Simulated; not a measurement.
# Calculations on C5H12O

### Relaxation

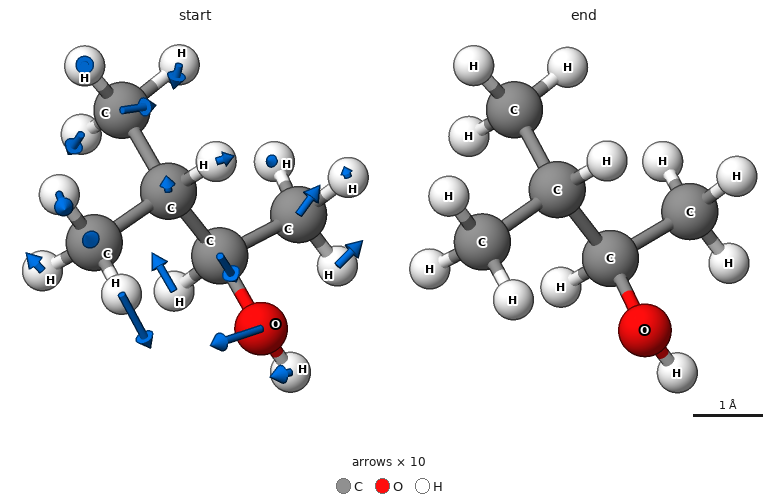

The structure of C5H12O before (left) and after (right) a relaxation, at one scale. The blue arrows give the displacements, magnified 10 times.

Style: ball-and-stick. Shown from a free direction.

The run was meant to prepare an end point of a later path (torsion) calculation, from a guessed geometry; whether the relaxed structure still is that end point isn't judged here.

Level of theory: RKS PBE0-D4/STO-3G.

Input
```yaml
crystal:
  periodic: [false, false, false]
  atoms:
    - { symbol: C, position_ang: [0.9364, -0.1356, 1.4853] }
    - { symbol: C, position_ang: [0.6725, -0.0302, -0.0411] }
    - { symbol: C, position_ang: [1.3207, -1.2339, -0.7142] }
    - { symbol: C, position_ang: [-0.7424, 0.0533, -0.4295] }
    - { symbol: C, position_ang: [-1.542, 1.2341, 0.156] }
    - { symbol: O, position_ang: [-0.9163, 0.1517, -1.8496] }
    - { symbol: H, position_ang: [1.9767, -0.2095, 1.7175] }
    - { symbol: H, position_ang: [0.3826, -0.9156, 1.908] }
    - { symbol: H, position_ang: [0.5557, 0.8458, 2.0043] }
    - { symbol: H, position_ang: [1.1829, 0.8707, -0.4003] }
    - { symbol: H, position_ang: [1.2847, -1.1777, -1.7709] }
    - { symbol: H, position_ang: [0.9042, -2.1653, -0.3663] }
    - { symbol: H, position_ang: [2.3658, -1.2536, -0.4482] }
    - { symbol: H, position_ang: [-1.3494, -0.8686, -0.1031] }
    - { symbol: H, position_ang: [-2.5664, 1.2903, -0.2143] }
    - { symbol: H, position_ang: [-1.5989, 1.2127, 1.2818] }
    - { symbol: H, position_ang: [-1.0328, 2.2056, -0.0999] }
    - { symbol: H, position_ang: [-1.8716, 0.1372, -2.0636] }
basis:
  gaussian: { orbitals: STO-3G }
hamiltonian:
  xc: pbe0
  dispersion: d4
relax:
  f_tol: 0.015
  max_steps: 40
```

Launched with:
```bash
dft run input.yaml --threads 1 --pin off --max-ram 2048MiB --backend cpu --events-out ev --progress --plain --runs-dir out
```

### What changed between the two?

H13 moves most after the best rigid fit: 0.12 Å. By element the largest moves are H 0.12 Å, O 0.11 Å, C 0.07 Å. Near-neighbour distances that change, for instance: C2–C4 1.470 → 1.563 Å, C1–H9 1.174 → 1.097 Å, C1–H8 1.046 → 1.098 Å, O6–H18 0.979 → 1.020 Å. Bond angles that change, for instance: C4–O6–H18 109.5° → 101.4°, C2–C4–O6 112.5° → 105.9°, C5–C4–O6 105.1° → 111.5°. Over 5 geometry steps the energy falls by 0.833 eV. Largest force component: 6.4 eV/Å at the start, 0.014 eV/Å at the end. Cost: 15 s on 1 thread of Intel(R) Xeon(R) 6975P-C (Granite Rapids), on a shared host, peak memory 0.14 GiB.

Limits of the set-up: STO-3G is a minimal basis, so the numbers are rough.

### Relaxation

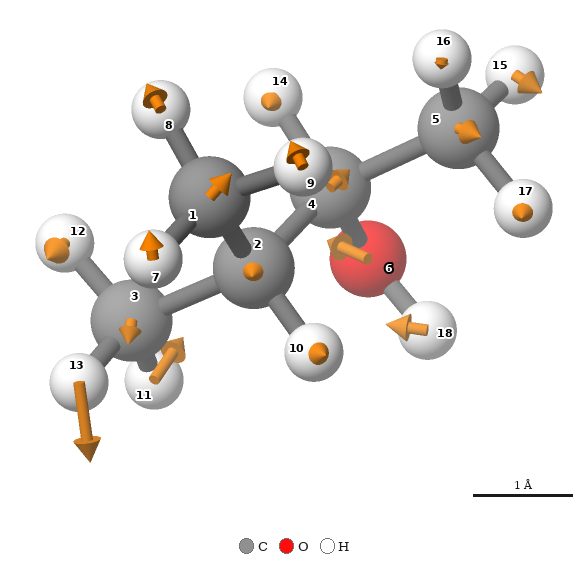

This is a relaxation of C₅H₁₂O. The starting structure is drawn; orange arrows show the displacements, magnified 5 times. The two geometries are superimposed by the best rigid fit.

The picture is a ball-and-stick view, seen from a free direction.

The run was meant to prepare an end point of a later path (torsion) calculation, from a guessed geometry; whether the relaxed structure still is that end point isn't judged here.

Method: RKS PBE0-D4/STO-3G.

The input:
```yaml
crystal:
  periodic: [false, false, false]
  atoms:
    - { symbol: C, position_ang: [0.9364, -0.1356, 1.4853] }
    - { symbol: C, position_ang: [0.6725, -0.0302, -0.0411] }
    - { symbol: C, position_ang: [1.3207, -1.2339, -0.7142] }
    - { symbol: C, position_ang: [-0.7424, 0.0533, -0.4295] }
    - { symbol: C, position_ang: [-1.542, 1.2341, 0.156] }
    - { symbol: O, position_ang: [-0.9163, 0.1517, -1.8496] }
    - { symbol: H, position_ang: [1.9767, -0.2095, 1.7175] }
    - { symbol: H, position_ang: [0.3826, -0.9156, 1.908] }
    - { symbol: H, position_ang: [0.5557, 0.8458, 2.0043] }
    - { symbol: H, position_ang: [1.1829, 0.8707, -0.4003] }
    - { symbol: H, position_ang: [1.2847, -1.1777, -1.7709] }
    - { symbol: H, position_ang: [0.9042, -2.1653, -0.3663] }
    - { symbol: H, position_ang: [2.3658, -1.2536, -0.4482] }
    - { symbol: H, position_ang: [-1.3494, -0.8686, -0.1031] }
    - { symbol: H, position_ang: [-2.5664, 1.2903, -0.2143] }
    - { symbol: H, position_ang: [-1.5989, 1.2127, 1.2818] }
    - { symbol: H, position_ang: [-1.0328, 2.2056, -0.0999] }
    - { symbol: H, position_ang: [-0.52324, 0.98935, -2.16967] }
basis:
  gaussian: { orbitals: STO-3G }
hamiltonian:
  xc: pbe0
  dispersion: d4
relax:
  f_tol: 0.015
  max_steps: 40
output:
  orbitals: {}
```

Command:
```bash
dft run input.yaml --threads 1 --pin off --max-ram 2048MiB --backend cpu --events-out ev --progress --plain --runs-dir out
```

> Describe the change and its energy.

The largest move after the best rigid fit is that of H13, 0.17 Å. Largest moves by element: H 0.17 Å, O 0.14 Å, C 0.07 Å. Among the contacts that change: C2–C4 1.470 → 1.572 Å, C1–H9 1.174 → 1.096 Å, C1–H8 1.046 → 1.098 Å, C4–H14 1.151 → 1.108 Å. Among the angles between lasting bonds that change: C4–O6–H18 109.5° → 101.3°, C5–C4–O6 105.1° → 111.5°, C5–C4–H14 103.4° → 108.6°. The energy falls by 0.794 eV in 5 geometry steps. Largest force component: 4.8 eV/Å at the start, 0.0056 eV/Å at the end.

Limits of the set-up: STO-3G is a minimal basis, so the numbers are rough.

### Path

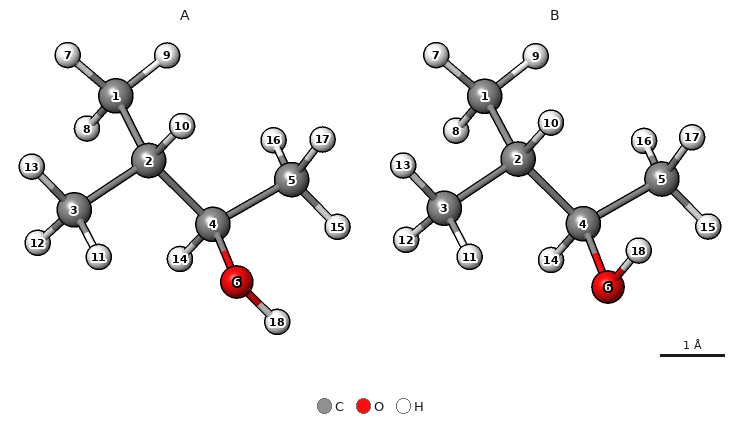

The two relaxed end points of a path for C5H12O. A ball-and-stick model, seen at a tilt.

Method: RKS PBE0-D4/STO-3G.

Run with 5 movable images; climbing image; force threshold 0.05 eV/Å; iteration limit 60.

Start:
```xyz
18

C     0.8852   -0.0938    1.5027
C     0.6952   -0.0202   -0.0305
C     1.3578   -1.2348   -0.7233
C    -0.8145    0.0492   -0.4308
C    -1.5395    1.2824    0.1832
O    -0.8404    0.0843   -1.8906
H     1.9492   -0.2127    1.7432
H     0.3424   -0.9527    1.9179
H     0.5237    0.8173    1.9941
H     1.1780    0.8989   -0.4037
H     1.1818   -1.1866   -1.8048
H     0.9326   -2.1726   -0.3432
H     2.4390   -1.2435   -0.5368
H    -1.3145   -0.8703   -0.0468
H    -2.5701    1.3405   -0.1926
H    -1.5810    1.2068    1.2761
H    -1.0186    2.2090   -0.0881
H    -1.8439    0.1101   -2.0741
```

End:
```xyz
18

C     0.9073   -0.0481    1.4691
C     0.6308   -0.0434   -0.0524
C     1.2848   -1.2681   -0.7342
C    -0.9075   -0.0310   -0.3770
C    -1.6252    1.2153    0.2169
O    -1.1467   -0.1516   -1.8107
H     1.9860   -0.1262    1.6562
H     0.4142   -0.9047    1.9464
H     0.5442    0.8712    1.9436
H     1.0713    0.8728   -0.4841
H     0.9926   -1.3026   -1.7915
H     0.9493   -2.1965   -0.2551
H     2.3786   -1.2165   -0.6647
H    -1.3587   -0.9420    0.0646
H    -2.6721    1.2303   -0.1120
H    -1.6075    1.1927    1.3127
H    -1.1395    2.1406   -0.1203
H    -0.7397    0.7192   -2.1556
```

Question: What barrier does the band find between them, and by what path?

Answer: The highest point, image 3, lies 7.4 kJ/mol above the start and 11.4 kJ/mol above the end; the end is at −3.9 kJ/mol relative to the start. The motion is a rotation about the C4–O6 bond by about 115°. No bond forms or breaks between the ends. Among the angles between lasting bonds that change up to the highest image: O6–C4–H14 110.9° → 108.5°, C2–C4–O6 105.9° → 108.0°. The band converged in 5 iterations. The largest component of the band force went from 11 to 0.026 eV/Å. The climbing image converged on the top of the path. Its vibrational analysis gives one imaginary mode (365i cm⁻¹), as a transition state must have.

Energies of the converged images:

```tsv
image	path (Å)	E (kJ/mol)
0	0.00	0.0
1	0.27	1.2
2	0.54	5.0
3	0.82	7.4
4	1.13	3.6
5	1.44	-2.0
6	1.76	-3.9
```

The geometry at the top of the path:

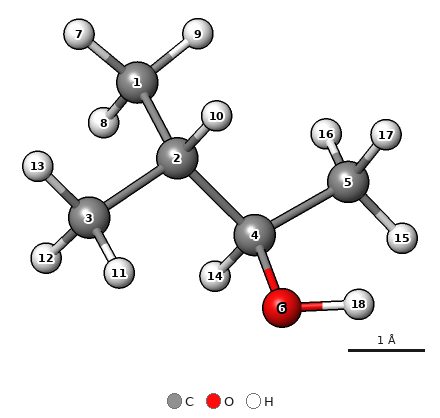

Limits of the set-up: STO-3G is a minimal basis, so the numbers are rough.

The run took 65 s on 1 thread of Intel(R) Xeon(R) 6975P-C (Granite Rapids), on a shared host, peak memory 0.14 GiB.
